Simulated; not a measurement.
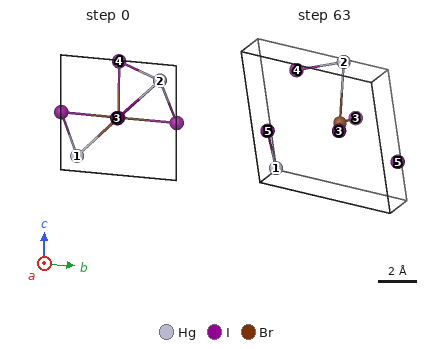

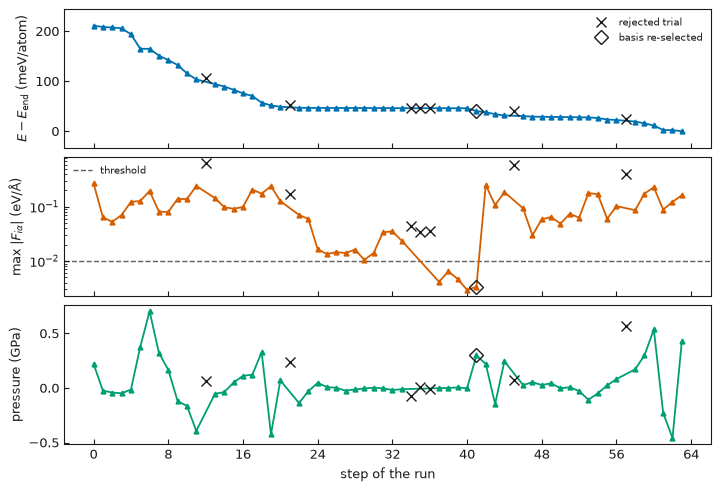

First and last geometry of a relaxation of solid Hg2I3Br (built on the Hf2Al3Cu-166 type type), with the history of the run. Style: ball-and-stick. Shown: the cell of the calculation, along the a axis.

Case: shaken.

All numbers below come from DFT, PBEsol, plane waves, PAW.

Input file:
```yaml
crystal:
  lattice:
    - [4.5229885813, 2.5066504296, 3.1525050707]
    - [-4.58342011, 2.5753117313, 3.1818829597]
    - [0.0292466672, -5.1351091601, 3.210553703]
  atoms:
    - { symbol: Hg, position: [0.1482112311, 0.1428001733, 0.1335445798] }
    - { symbol: Hg, position: [0.8577027632, 0.8599883652, 0.8579215464] }
    - { symbol: I, position: [-0.0036881606, 0.4911920289, 0.4951072142] }
    - { symbol: I, position: [0.4985640585, 0.5063320773, -0.0080683329] }
    - { symbol: I, position: [0.5018693833, 0.0055742268, 0.501904566] }
    - { symbol: Br, position: [0.4974741825, 0.5036420813, 0.5005914744] }
kpoints:
  mp_grid: { grid: [4, 4, 4] }
hamiltonian:
  xc: pbesol
scf:
  occupations: { method: fermi_dirac, width: 0.05 }
relax:
  f_tol: 0.01
  cell: {}
  max_steps: 120
output:
  write_density: true
  write_potential: true
  elf: true
  volumetric_format: npy
```

Run as
```bash
dft run input.yaml --threads 2 --pin off --max-ram 2211MiB --backend cpu --events-out ev --progress --plain --runs-dir out
```

Question: What do the curves and the structures tell?

Answer: The run was cut off at its time limit before the relaxation converged, so the last structure is only a point on the way. Hg2 moves most relative to the cell: 1.98 Å along [−1 −1 2]. Largest moves by element: Hg 1.98 Å, I 1.45 Å, Br 0.92 Å. The volume changes by +4.1 %, with a 6.056 → 5.540 Å (−8.5 %), b 6.145 → 7.191 Å (+17.0 %), c 6.056 → 7.043 Å (+16.3 %), α 94.8° → 109.0°, β 94.1° → 104.2°, γ 96.5° → 108.7°. Near-neighbour distances that change, for instance: Hg2–I5 3.193 → 5.989 Å, Hg1–I3 3.189 → 5.631 Å, Hg1–I3 (another image) 5.279 → 3.117 Å, Hg2–I5 (another image) 4.659 → 2.826 Å. Among the angles between lasting bonds that change: Hg1–I4–Hg2 178.3° → 132.3°, Hg2–Hg1–I5 125.4° → 101.5°, I4–Hg1–I5 91.6° → 111.5°. The space group stays P1 (No. 1). After 55 accepted moves (63 points after the start) the energy has fallen by 211 meV per atom. Largest force component: 0.27 eV/Å at the start, 0.16 eV/Å at the end. The pressure goes from 0.22 to 0.43 GPa. The line search rejected the trial steps at points 12, 21, 34, 35, 36, 45, 57 of the run. The SCF was repeated once at an unchanged geometry on a basis and grid sized afresh for the cell, which shifted the energy by 5.8 meV per atom at most.

```json
{"step": "0", "E − E(0), meV/atom": "0.00", "largest force component, eV/Å": "0.2698", "pressure, GPa": "0.22", "volume, Å³/atom": "37.063", "note": ""}
{"step": "1", "E − E(0), meV/atom": "-2.73", "largest force component, eV/Å": "0.0638", "pressure, GPa": "-0.02", "volume, Å³/atom": "37.310", "note": ""}
{"step": "2", "E − E(0), meV/atom": "-3.70", "largest force component, eV/Å": "0.0529", "pressure, GPa": "-0.04", "volume, Å³/atom": "37.310", "note": ""}
{"step": "3", "E − E(0), meV/atom": "-5.28", "largest force component, eV/Å": "0.0707", "pressure, GPa": "-0.05", "volume, Å³/atom": "37.297", "note": ""}
{"step": "4", "E − E(0), meV/atom": "-17.20", "largest force component, eV/Å": "0.1232", "pressure, GPa": "-0.01", "volume, Å³/atom": "37.173", "note": ""}
{"step": "5", "E − E(0), meV/atom": "-46.30", "largest force component, eV/Å": "0.1280", "pressure, GPa": "0.38", "volume, Å³/atom": "36.840", "note": ""}
{"step": "6", "E − E(0), meV/atom": "-46.37", "largest force component, eV/Å": "0.1960", "pressure, GPa": "0.70", "volume, Å³/atom": "37.189", "note": ""}
{"step": "7", "E − E(0), meV/atom": "-59.99", "largest force component, eV/Å": "0.0813", "pressure, GPa": "0.32", "volume, Å³/atom": "37.268", "note": ""}
{"step": "8", "E − E(0), meV/atom": "-68.92", "largest force component, eV/Å": "0.0803", "pressure, GPa": "0.17", "volume, Å³/atom": "37.481", "note": ""}
{"step": "9", "E − E(0), meV/atom": "-78.75", "largest force component, eV/Å": "0.1401", "pressure, GPa": "-0.12", "volume, Å³/atom": "37.895", "note": ""}
{"step": "10", "E − E(0), meV/atom": "-95.47", "largest force component, eV/Å": "0.1391", "pressure, GPa": "-0.16", "volume, Å³/atom": "38.032", "note": ""}
{"step": "13", "E − E(0), meV/atom": "-116.81", "largest force component, eV/Å": "0.1445", "pressure, GPa": "-0.05", "volume, Å³/atom": "37.730", "note": ""}
{"step": "16", "E − E(0), meV/atom": "-135.52", "largest force component, eV/Å": "0.0994", "pressure, GPa": "0.11", "volume, Å³/atom": "38.550", "note": ""}
{"step": "18", "E − E(0), meV/atom": "-153.97", "largest force component, eV/Å": "0.1746", "pressure, GPa": "0.33", "volume, Å³/atom": "39.597", "note": ""}
{"step": "21", "E − E(0), meV/atom": "-159.57", "largest force component, eV/Å": "0.1732", "pressure, GPa": "0.23", "volume, Å³/atom": "39.211", "note": "rejected"}
{"step": "24", "E − E(0), meV/atom": "-164.63", "largest force component, eV/Å": "0.0164", "pressure, GPa": "0.05", "volume, Å³/atom": "39.701", "note": ""}
{"step": "27", "E − E(0), meV/atom": "-164.69", "largest force component, eV/Å": "0.0140", "pressure, GPa": "-0.02", "volume, Å³/atom": "39.781", "note": ""}
{"step": "30", "E − E(0), meV/atom": "-164.83", "largest force component, eV/Å": "0.0142", "pressure, GPa": "0.00", "volume, Å³/atom": "39.552", "note": ""}
{"step": "32", "E − E(0), meV/atom": "-164.97", "largest force component, eV/Å": "0.0352", "pressure, GPa": "-0.02", "volume, Å³/atom": "39.249", "note": ""}
{"step": "35", "E − E(0), meV/atom": "-165.08", "largest force component, eV/Å": "0.0337", "pressure, GPa": "0.01", "volume, Å³/atom": "38.947", "note": "rejected"}
{"step": "38", "E − E(0), meV/atom": "-165.14", "largest force component, eV/Å": "0.0065", "pressure, GPa": "0.00", "volume, Å³/atom": "38.915", "note": ""}
{"step": "41", "E − E(0), meV/atom": "-170.94", "largest force component, eV/Å": "0.0034", "pressure, GPa": "0.30", "volume, Å³/atom": "38.741", "note": "same geometry, new basis"}
{"step": "43", "E − E(0), meV/atom": "-176.98", "largest force component, eV/Å": "0.1074", "pressure, GPa": "-0.15", "volume, Å³/atom": "38.368", "note": ""}
{"step": "46", "E − E(0), meV/atom": "-180.81", "largest force component, eV/Å": "0.0937", "pressure, GPa": "0.03", "volume, Å³/atom": "37.869", "note": ""}
{"step": "49", "E − E(0), meV/atom": "-182.58", "largest force component, eV/Å": "0.0647", "pressure, GPa": "0.04", "volume, Å³/atom": "37.277", "note": ""}
{"step": "52", "E − E(0), meV/atom": "-183.30", "largest force component, eV/Å": "0.0632", "pressure, GPa": "-0.03", "volume, Å³/atom": "37.327", "note": ""}
{"step": "55", "E − E(0), meV/atom": "-187.71", "largest force component, eV/Å": "0.0602", "pressure, GPa": "0.02", "volume, Å³/atom": "37.399", "note": ""}
{"step": "57", "E − E(0), meV/atom": "-186.80", "largest force component, eV/Å": "0.3997", "pressure, GPa": "0.57", "volume, Å³/atom": "37.450", "note": "rejected"}
{"step": "60", "E − E(0), meV/atom": "-199.68", "largest force component, eV/Å": "0.2291", "pressure, GPa": "0.54", "volume, Å³/atom": "38.293", "note": ""}
{"step": "63", "E − E(0), meV/atom": "-211.13", "largest force component, eV/Å": "0.1633", "pressure, GPa": "0.43", "volume, Å³/atom": "38.579", "note": ""}
```

Run time: the PBEsol relaxation behind this (6 atoms in its input) was stopped at its time limit after 25 min of wall time on 2 threads of AMD EPYC 7R43 (Zen 3), with a peak memory of 0.86 GiB. The host was shared, so the time is rough. The program was a development build.
